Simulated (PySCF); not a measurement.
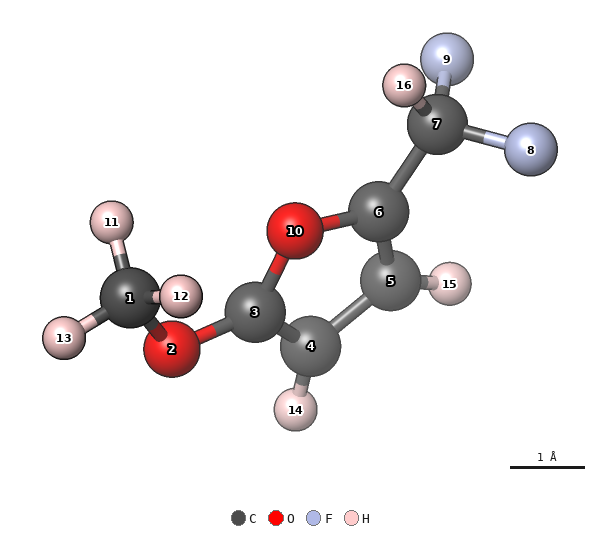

The input geometry (ball-and-stick view, seen at a tilt; atoms are numbered from 1 in the order of the input). Bond lengths as drawn: C–C 1.36 to 1.49 Å, C–F 1.36 Å, C–H 1.07 to 1.10 Å and C–O 1.33 to 1.42 Å.

**NMR shielding calculation, with input and output: C6H6F2O2**

System: C6H6F2O2.
Method: GIAO PBE0/pcSseg-0 NMR shielding, non-relativistic, gas phase (PySCF 2.14.0).

The geometry comes from this level: GFN2-xTB. It belongs to a series of runs on one base structure; here: PBE0/pcSseg-0; aux def2-qzvpp-jkfit; guess vsap. Figures and captions count atoms from 1; the log counts them from 0 in places.

### Log
```
final grid: 145104 points
cycle   1  E = -579.4930589644  dE = -1.130e-01  |g| = 1.846e+00  |ddm| = 4.701e+00
cycle   2  E = -578.7043260700  dE =  7.887e-01  |g| = 2.704e+00  |ddm| = 5.395e+00
cycle   3  E = -580.2879923819  dE = -1.584e+00  |g| = 5.625e-01  |ddm| = 3.292e+00
cycle   4  E = -580.3559308349  dE = -6.794e-02  |g| = 1.762e-01  |ddm| = 7.403e-01
cycle   5  E = -580.3626380238  dE = -6.707e-03  |g| = 7.547e-02  |ddm| = 2.513e-01
cycle   6  E = -580.3636972780  dE = -1.059e-03  |g| = 1.367e-02  |ddm| = 8.221e-02
cycle   7  E = -580.3637348492  dE = -3.757e-05  |g| = 3.010e-03  |ddm| = 1.582e-02
cycle   8  E = -580.3637365558  dE = -1.707e-06  |g| = 1.202e-03  |ddm| = 4.313e-03
cycle   9  E = -580.3637368972  dE = -3.413e-07  |g| = 2.206e-04  |ddm| = 1.547e-03
cycle  10  E = -580.3637369095  dE = -1.237e-08  |g| = 1.220e-04  |ddm| = 4.072e-04
cycle  11  E = -580.3637369126  dE = -3.079e-09  |g| = 2.526e-05  |ddm| = 1.389e-04
cycle  12  E = -580.3637369128  dE = -2.028e-10  |g| = 9.912e-06  |ddm| = 4.999e-05
converged SCF energy = -580.3637369128

GIAO shielding tensors (ppm)
atom      isotropic    diamagn.    paramagn.     s11        s22        s33       span
  0 C      135.823     246.736    -110.913    106.335    113.936    187.200     80.865
  1 O      245.620     401.492    -155.872    121.716    299.624    315.519    193.803
  2 C       19.046     255.954    -236.908    -45.493     32.094     70.537    116.031
  3 C       96.270     259.790    -163.520     41.422     80.567    166.821    125.398
  4 C       66.636     261.166    -194.529    -15.297     44.165    171.041    186.338
  5 C       43.300     269.820    -226.520    -20.622     51.988     98.534    119.156
  6 C       68.926     242.796    -173.870     47.590     69.589     89.600     42.010
  7 F      308.964     468.140    -159.177    210.510    316.556    399.824    189.314
  8 F      308.989     468.104    -159.115    210.423    316.731    399.812    189.390
  9 O       54.665     408.175    -353.510    -79.194     17.767    225.422    304.616
 10 H       28.976      29.331      -0.355     25.250     26.910     34.767      9.516
 11 H       28.974      29.331      -0.358     25.242     26.914     34.765      9.523
 12 H       28.605      28.146       0.459     23.829     27.051     34.936     11.106
 13 H       27.666      30.029      -2.363     24.288     27.178     31.532      7.244
 14 H       26.258      29.384      -3.126     24.143     26.605     28.026      3.882
 15 H       25.782      26.992      -1.210     23.127     25.394     28.826      5.700
```

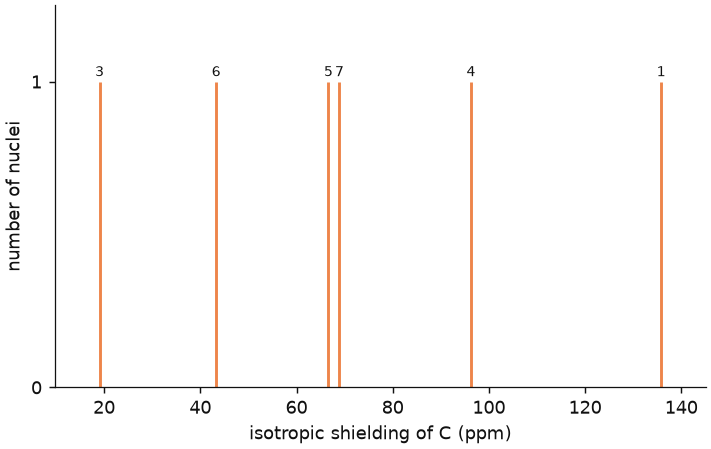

Isotropic shieldings of the carbon nuclei in this fixed geometry, labelled by atom number; shielding grows to the right, so chemical shift grows to the left. The least shielded is C3 (19.0 ppm), the most shielded C1 (135.8 ppm).

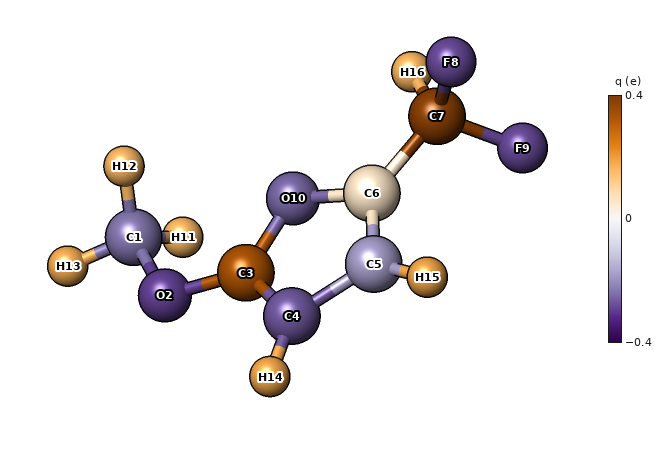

IAO charges, as the colour of each atom (ball-and-stick view, seen at a tilt; atoms are numbered from 1 in the order of the input). By element: C −0.27 to +0.38, O −0.29 to −0.25, F −0.28 and H +0.15 to +0.18 e.

This output came from the following input.

### The input
```
{"job": {"kind": "nmr", "xc": "PBE0", "basis": "pcSseg-0", "pop": true, "scf": {"aux": "def2-qzvpp-jkfit", "guess": "vsap"}}, "charge": 0, "multiplicity": 1}
C     -2.671409     0.845990     0.130508
O     -2.205117    -0.458865    -0.165817
C     -0.880755    -0.624680    -0.171568
C     -0.164213    -1.762327    -0.421289
C      1.194067    -1.390156    -0.298544
C      1.209605    -0.063907     0.014915
C      2.315437     0.894118     0.269760
F      3.099589     0.493559     1.306447
F      3.154721     0.991459    -0.796392
O     -0.069531     0.413422     0.094596
H     -2.308934     1.568459    -0.605191
H     -2.350479     1.159448     1.127174
H     -3.756253     0.786516     0.089764
H     -0.561206    -2.725454    -0.658342
H      2.049715    -2.020861    -0.425985
H      1.937164     1.902224     0.498554
```

The first line tells a small driver script what to run in PySCF; the rest is the geometry in Å.

Launch command:
```bash
OMP_NUM_THREADS=1 python <driver script> task.json out
```

### Results in brief

```json
{"quantity": "outcome", "value": "converged"}
{"quantity": "total energy", "value": "−580.363737 hartree"}
{"quantity": "HOMO", "value": "−6.52 eV"}
{"quantity": "LUMO", "value": "−0.25 eV"}
{"quantity": "dipole moment", "value": "3.06 D"}
{"quantity": "isotropic shielding, C", "value": "19.0 to 135.8 ppm"}
{"quantity": "isotropic shielding, O", "value": "54.7 to 245.6 ppm"}
{"quantity": "isotropic shielding, F", "value": "309.0 ppm"}
{"quantity": "isotropic shielding, H", "value": "25.8 to 29.0 ppm"}
{"quantity": "hardware", "value": "1 CPU thread, shared host"}
{"quantity": "wall time", "value": "14 s"}
{"quantity": "peak memory", "value": "0.59 GiB"}
```

### Remarks

Settings chosen away from the usual ones: PBE0/pcSseg-0; aux def2-qzvpp-jkfit; guess vsap.

Hardware: one thread of Arm Neoverse V1. The machine was shared with other jobs.
